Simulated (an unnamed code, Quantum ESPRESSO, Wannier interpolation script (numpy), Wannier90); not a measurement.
# 1T MoI2 monolayer: Hall conductivities by two programs, part 3 of 3

Aim: run one cell of 1T MoI2 monolayer through two programs and see how far the Hall conductivities agree.

unnamed code, and Quantum ESPRESSO with Wannier90; PBE, plane waves, spinors with spin–orbit coupling; Wannier interpolation.

So far. Step 7 (Berry-phase sums): On the meshes from coarse to fine the spin Hall component z:xy at 100 K reads -0.039, -0.036 and -0.037 (hbar/e) e²/h. The value is small. Step 8 (Self-consistent run, Quantum ESPRESSO): The run ends ferromagnetic, in the typed pattern.

## Step 12: Berry-phase sums

Level of this step: Wannier interpolation of PBE plane-wave DFT on spinors with spin-orbit coupling, PseudoDojo norm-conserving fully relativistic potentials; rigid bands, intrinsic parts; majority spin along the axis (Wannier interpolation script (numpy)).

The same sums are made on Wannier90's model.

A script takes Wannier90's subspace and gauge as they are, with no iterations of its own, and reads the exact spin matrices. Pairs of states closer than 0.02 eV are damped in the spin and orbital sums (the key broadening serves the optics alone). Meshes are rounded to multiples of the Wannier mesh, and the results are averaged over the point group, which imposes its zeros and equalities. The cell holds 16.4 Å along the normal, vacuum included. Logs give S/cm of that cell; tables and results give the sheet's conductance, and components with a current or field along the normal have no meaning. The axis is that of the majority spin, which the programs print as a positive magnetization.

Contents of berry.in:

```
seed = w
model = wannier90
reduce_mesh = true
fermi_energy = 1.42352
temperature = 100
threads = 4
electrons = 20
moments = -0.000 0.000 1.605  0.000 -0.000 0.007  0.000 -0.000 0.007
meshes = 48 48 1  100 100 1  152 152 1
outer_window = -13.74 17.13
frozen_window = -13.74 3.81
broadening = 0.1
plane = -0.5 -0.5 -0.0  1 0 0  0 1 0
plane_points = 61
node_window = 0.2
node_mesh = 14
```

The run is started by

```console
$ python berry.py berry.in
```

What it wrote:

```text
Wannier interpolation of Berry-phase quantities

 bands 94, functions 28, k-points 16 (4 4 1), neighbours 8
 states in the outer window: 89 to 92; frozen: 26 to 27
 subspace: Omega_I = 41.5443 A^2 [...]; least singular value of the projections 1.78e-01; [...]; share on the trial orbitals 0.9489
 total spread 53.5526 A^2
   n      centre (A)                     spread (A^2)
   1    0.0000    0.0000    8.1900     3.4590
   2    0.0000    0.0000    8.1900     2.8032
   3    0.0000    0.0000    8.1900     1.4657
   4    0.0000    0.0000    8.1900     1.7390
   5    0.0000    0.0000    8.1900     1.5581
   6    0.0000    0.0000    8.1900     1.7424
[...]
sums are averaged over 12 operations of the point group (6 with time reversal)
 Fermi level of the model for 20 electrons at 100 K: 1.4324 eV (+9 meV from the typed one)
 model ready after 1 s

 anomalous Hall conductivity at the Fermi level (S/cm)
   mesh            T = 0: yz          zx          xy    |  T: yz          zx          xy       seconds   points summed
   48   48    1          0.0         0.0       -26.8  |         0.0         0.0       -25.6       0.9      2304
  100  100    1          0.0         0.0       -23.7  |         0.0         0.0       -25.5       0.4      1040
  152  152    1          0.0         0.0       -27.0  |         0.0         0.0       -25.9       0.8      2240
 mesh 48 48 1: spin Hall z:xy x:yz y:zx     -14.3      -2.1      -2.3; orbital    -443.8     -79.3     624.5; Nernst   0.000   0.000   0.042
 mesh 100 100 1: spin Hall z:xy x:yz y:zx     -14.3      -2.1      -2.3; orbital    -443.9     -79.3     625.3; Nernst   0.000   0.000   0.049
 mesh 152 152 1: spin Hall z:xy x:yz y:zx     -14.5      -2.1      -2.3; orbital    -442.9     -79.3     622.3; Nernst   0.000   0.000   0.051
 largest part removed by the averaging on the shifted mesh 48 48 1 (noise of model and mesh): ahc 0, shc 0, ohc 2

 at the Fermi level, T = 100 K: states below 20.000, density of states 1.077 /eV a cell
 anomalous Nernst conductivity yz zx xy (A/(m K)):     0.000     0.000     0.051
 plasma energies xx yy zz (eV):    1.365    1.365    0.000
 spin moment of the model (muB):    0.000    0.000    1.992
 orbital moment about the atoms (muB):   0.0000   0.0000   0.0461
 spin Hall conductivity ((hbar/e) S/cm); rows current, columns field
   x        -9.3        0.0        0.0
             0.0        9.3       -2.1
             0.0        2.3        0.0
   y         0.0        9.3        2.1
             9.3        0.0        0.0
            -2.3        0.0        0.0
   z         0.0      -14.5        0.0
            14.5        0.0        0.0
             0.0        0.0        0.0
 orbital (atom-centred) Hall conductivity ((hbar/e) S/cm); rows current, columns field
   x      -145.9        0.0        0.0
             0.0      145.9      -79.3
             0.0     -622.3        0.0
   y         0.0      145.9       79.3
           145.9        0.0        0.0
           622.3        0.0        0.0
   z         0.0     -442.9        0.0
           442.9        0.0        0.0
             0.0        0.0        0.0
[...]
curvature map on 61 x 61 points: largest |Omega| x y z (A^2)        0.2        0.2        7.7

 touching points of neighbouring bands within 0.2 eV: 0 found (0 s; the search isn't exhaustive)
    k (fractional)              lower band  E-EF (eV)  Chern number

 done after 5 s
```

Run time: 5 s. Hardware: 4 threads of Arm Neoverse V2, shared host; peak memory 0.15 GiB.

The model follows the run's bands within 1.5 eV of the Fermi energy to 27 meV r.m.s. and 110 meV at worst, inside the 50 and 400 meV that were set as limits.

On the meshes from coarse to fine the Hall conductance at 100 K reads -0.108, -0.108 and -0.109 e²/h. The value is small, and the last step changes it by about 0.001.

On the meshes from coarse to fine the spin Hall component z:xy at 100 K reads -0.060, -0.060 and -0.061 (hbar/e) e²/h. The value is small, and the last step changes it by about 8.5e-4.

## Step 13: The two chains compared

Potentials: norm-conserving in the unnamed code, norm-conserving in Quantum ESPRESSO (PseudoDojo in both, but not the same files for I). Cutoffs 870 and 925.2 eV, self-consistent meshes 6×6×1 and 6×6×1, smearing 0.05 and 0.05 eV.

```tsv
quantity	unnamed code	Quantum ESPRESSO
Hall conductivity, xy (e²/h)	-0.08	-0.109
Nernst conductivity, xy (nA/K)	0.098	0.084
spin Hall conductivity ((hbar/e) e²/h)	-0.037	-0.061
miss along the path near the Fermi energy, r.m.s. (eV)	0.02410	0.0271
```

The runs together. The anomalous Hall conductivity by shift of the Fermi energy, zero at the neutral filling:

```tsv
shift of the Fermi energy (eV)	unnamed code (e²/h)	Quantum ESPRESSO (e²/h)
-1.50	-0.814	-0.743
-1.25	-0.038	-0.074
-1.00	0.025	-0.004
-0.75	0.842	0.729
-0.50	0.079	0.089
-0.25	0.86	0.928
0.00	-0.0800	-0.110
0.25	0.01	0.023
0.50	-0.258	-0.243
0.75	-0.49	-1.09
1.00	-0.423	-0.579
1.25	1.12	0.573
1.50	0.574	0.611
```

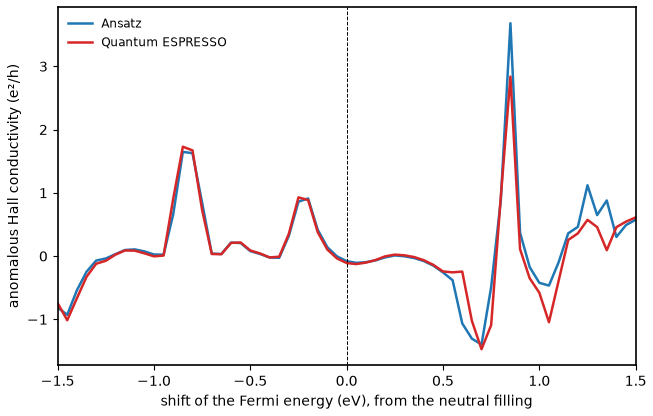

Anomalous Hall conductivity against shift of the Fermi energy.

## Step 14: Outcome

| Property | Result |
| --- | --- |
| Hall conductivity, xy, the unnamed code | -0.08 e²/h |
| Hall conductivity, xy, Quantum ESPRESSO | -0.109 e²/h |
| spin Hall conductivity, the unnamed code | -0.037 (hbar/e) e²/h |
| spin Hall conductivity, Quantum ESPRESSO | -0.061 (hbar/e) e²/h |

The Hall conductivities, -0.08 and -0.109, differ by 27 % of the larger, more than the last mesh step of either sum. The cause can lie in the models or in the self-consistent states themselves; these runs don't tell which. The spin Hall conductivities, -0.037 and -0.061, differ by 39 % of the larger, more than the last mesh step of either sum. The cause can lie in the models or in the self-consistent states themselves; these runs don't tell which. A shift of the Fermi energy by ±0.1 eV moves the largest component of the unnamed-code model between -0.107 and 0.14 e²/h, so doping, disorder or another functional can change it much. Over the scan the two curves (xy) lie furthest apart at a shift of 0.85 eV (3.68 against 2.84), which is 23 % of the larger curve's peak; it is a single point of the scan and may be an artefact of the mesh. Both models are summed by one script on like meshes, so this tests the states and the Wannier functions, not the sum. The spin operators differ too: projected for the unnamed code, exact for Quantum ESPRESSO. The self-consistent runs give net moments of 1.99 and 1.99 μB a cell. In the results only the spin Hall component with the spin along the moments is given; where spin–orbit splittings are small, it also hangs on the damping of close pairs (0.02 eV here). Only the intrinsic part is computed; wherever there are carriers, scattering adds side-jump and skew parts of either sign. The typed magnetic state was kept; it was not shown to be the lowest, and a real sample may order otherwise. Without a Hubbard U, semilocal functionals describe the d shells of such compounds poorly.

[Logs and program files are shortened in this print: banners, set-up blocks, solver, clock and traceback lines can be left out without a mark of their own.]

[Logs are printed without paths, hosts, clocks, repeated set-up lines and the standing remarks that a program may print on its own settings, such as how far it seeks lower states.]

[Hosts, paths, dates, database ids (printed as entryN), source tags and the programs' standing remarks are cut or masked in the printed files.]

[Where a cell is said to come from a database of computed structures, the database is the Materials Project.]

[Lattice constants of own cells that a recipe calls measured were typed without a cited source.]

[This study's Quantum ESPRESSO runs used version 7.5.]
